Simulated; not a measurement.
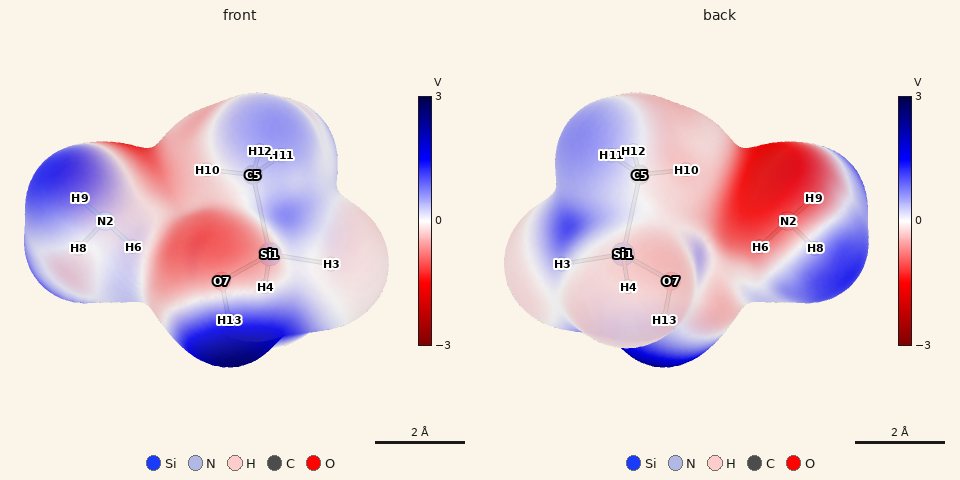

*CH$_{6}$OSi···NH$_{3}$. The electrostatic potential painted on the density surface at 0.002 e/bohr³, seen from the front and from behind; red is negative and blue positive.*

The product side of a reaction path; geometry: PBE0-D4/def2-TZVP.

Level of theory: RKS PBE0-D4/def2-TZVPP.

```csv
atom,x (Å),y (Å),z (Å)
Si,-1.2748,0.5216,-0.6039
N,1.4833,-1.4075,1.1618
H,-2.0495,1.1739,-1.7005
H,-2.2432,0.1823,0.4782
C,0.0839,1.6053,0.0297
H,0.9377,-1.5185,0.3128
O,-0.5680,-0.8656,-1.1880
H,1.2185,-2.1527,1.7937
H,2.4550,-1.5552,0.9188
H,0.6657,1.0576,0.7766
H,-0.3293,2.5061,0.4908
H,0.7514,1.9090,-0.7799
H,-1.1306,-1.4564,-1.6901
```

Question: Describe the electrostatic potential map.

Answer: The most negative region (about −1.7 V) lies over N2, the most positive (about +2.6 V) over H13. N2 is a likely acceptor of a hydrogen bond.

Cost: the PBE0-D4/def2-TZVPP run behind this (13 atoms in its input) needed 2.7 s on 4 threads of Arm Neoverse V1. The command was `dft run in.yaml --threads 4 --pin off --events-out ev --progress --plain --max-ram 9574MiB`. The host was shared, and the program was a development build.
